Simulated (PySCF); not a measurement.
## Electronic structure of C6H5F3Si (SMILES FC(F)(F)C#CC1=CC[SiH2]1) in real space

```
atom    x (Å)    y (Å)    z (Å)
   F   3.8958   1.5959   0.5847
   C   3.4721   0.4702  -0.0221
   F   4.1859  -0.5388   0.5136
   F   3.8638   0.5665  -1.3086
   C   2.0458   0.2724   0.1060
   C   0.8557   0.1058   0.2308
   C  -0.5184  -0.0777   0.2645
   C  -1.3490  -0.2735   1.3049
   C  -2.7181  -0.4045   0.7049
  Si  -1.9174  -0.1544  -1.0357
   H  -1.1130  -0.3296   2.3565
   H  -3.4084   0.3618   1.0571
   H  -3.1795  -1.3696   0.9135
   H  -1.9002  -1.3163  -1.9176
   H  -2.2194   1.0997  -1.7169
```

Geometry: GFN2-xTB.

Computed with PBE0/pcSseg-1, SCF density, gas phase, non-relativistic in PySCF.

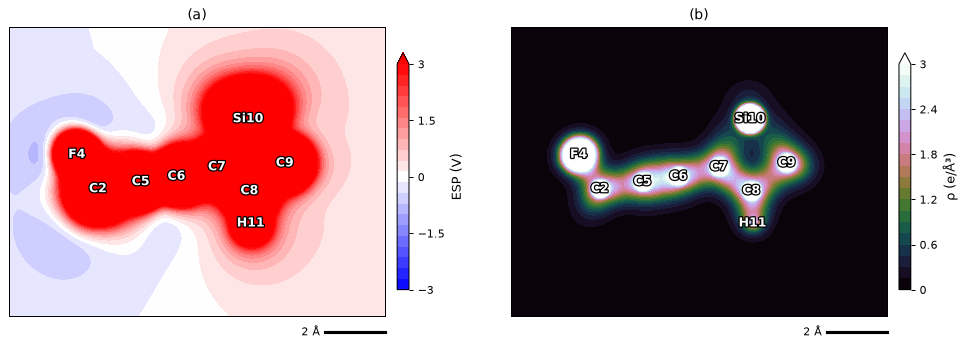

Figure 1. (a) molecular electrostatic potential; (b) electron density on the plane of atoms C7, C8 and H11.

Q: Interpret the plot.

A: The plane passes through C, F, Si and H nuclei.
C–C (1.21 Å): ρ is about 2.7 e/Å³ halfway.
C–F (1.35 Å): ρ is about 2.3 e/Å³ halfway, with its minimum of 1.9 e/Å³ about 0.5 Å from C.
C–Si (1.91 Å): ρ at the midpoint is about 0.84 e/Å³.
C–H (1.08 Å): the density is about 2.1 e/Å³ at the midpoint.
C–C (1.35 Å): ρ at the midpoint is about 2.2 e/Å³.
In this plane, outside the dense part of the molecule, the potential is most negative (−0.8 V) near F4.

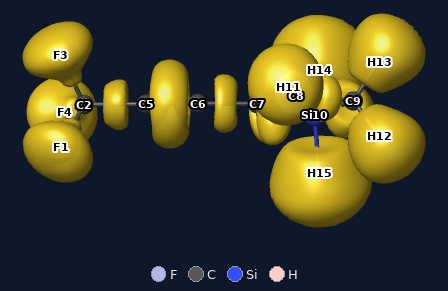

Figure 2. Isosurface of the electron localisation function at 0.75 (yellow), seen from one side. Only the valence region is drawn (cores and ρ < 0.01 e/Å³ removed).

Q: Identify the bonds, lone pairs and shells in this picture.

A: The ELF exceeds this value in five regions between bonded C–C atoms (shared pairs), two regions between bonded C–Si atoms (shared pairs), five regions around hydrogen nuclei and three regions on F in which the atom's valence shell and bonds are merged. Profiles from the grid: C–C (1.21 Å): the ELF peaks at about 0.85 between the atoms (a short, multiple covalent bond). C–F (1.35 Å): the ELF peaks at about 0.85 between the atoms; a polar covalent bond.

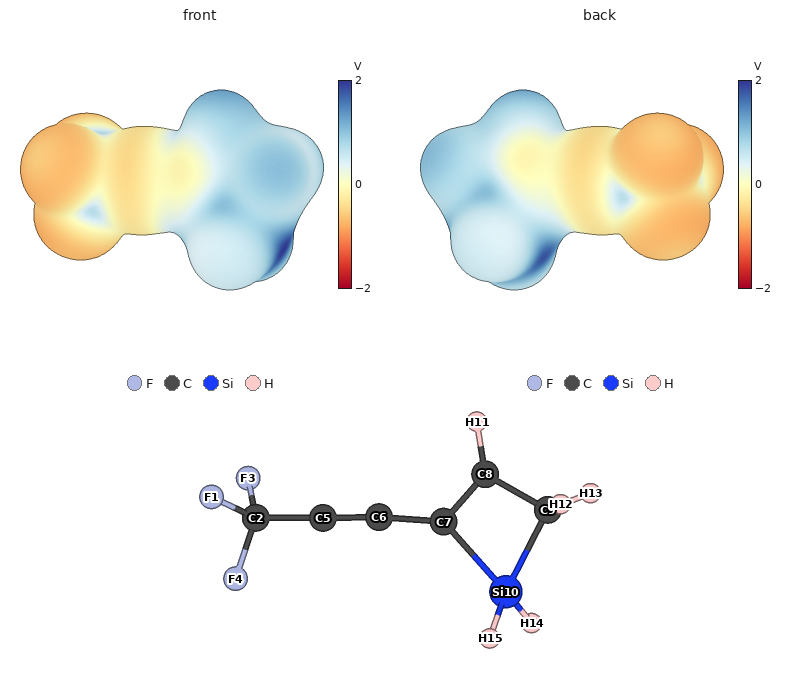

Figure 3. The electrostatic potential painted on the density surface at 0.002 e/bohr³, seen from the front and from behind; the colour scale runs from red (negative) to blue (positive). The bare structure is drawn below in the same view.

Q: Which sites attract a positive test charge, and which a negative one?

A: A positive charge is drawn to the negative regions and a negative charge to the positive ones. The most negative region (about −0.8 V, or −18 kcal/mol for a unit charge) lies over F1, F3 and F4, the most positive (about +1.8 V, or +42 kcal/mol for a unit charge) over Si10.

Run time: the PBE0/pcSseg-1 NMR shielding run behind this (15 atoms in its input) took 45 s on one thread of Arm Neoverse V1, with a peak memory of 0.88 GiB. The host was shared with other jobs.
